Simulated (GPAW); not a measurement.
Two runs on GeS (honeycomb monolayer).

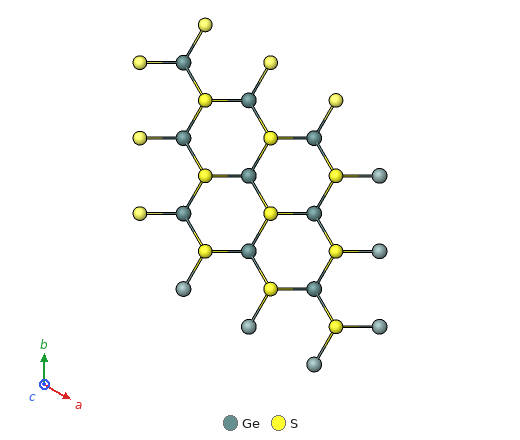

The structure (germanium teal, sulfur yellow). 3×3×1 cells are drawn. Some periodic images of atoms are drawn too.

The cell holds 2 atoms: 1 Ge and 1 S. Its edges and angles: a = 3.375 Å, b = 3.375 Å, c = 11.400 Å, α = 90.0°, β = 90.0°, γ = 120.0°. Vacuum lies along c.

```xyz
2
Lattice="3.3747 0.0000 0.0000 -1.6874 2.9226 0.0000 0.0000 0.0000 11.4000" Properties=species:S:1:pos:R:3
Ge    0.0000    1.9484    5.0173
S     1.6874    0.9742    6.3827
```

The structure was relaxed with LDA. The runs that relaxed it are not among those shown.

The first (GPAW, one-shot HSE06 on LDA, PAW, 12×12×1 mesh, static) moved the gap on the mesh from 2.48 eV to 3.38 eV.

**Question.** What gap does the second give (GPAW, one-shot Hartree-Fock on LDA, PAW, 12×12×1 mesh, static)?

8.62 eV, that is +5.24 eV from the first. Without screening, exchange opens the gap far too much.

Wall times in the study that this comes from, which may hold more runs than are used here (GPAW, GeS, 2 atoms, k-mesh 12×12×1, cutoff 450 eV), all on 4 MPI ranks of Arm Neoverse V1, shared host:

| run | level | wall time |
| --- | --- | --- |
| SCF | LDA | 5.6 s |
| hybrid levels | HSE06 on LDA | 5.2 s |
| hybrid levels | Hartree-Fock on LDA | 6.9 s |

Each time is that of one step. Some steps read the files of earlier runs, which need not all be listed here.

[Paths, hosts, dates, memory and timing lines, banners, echoed tables and standing remarks are left out of the program output.]

[Logs are printed without paths, hosts, clocks, repeated set-up lines and the standing remarks that a program may print on its own settings, such as how far it seeks lower states.]

[Runs of the session that timed out or met a known fault of the program may be left out.]

[Hosts, paths, dates, database ids (printed as entryN), source tags and the programs' standing remarks are cut or masked in the printed files.]
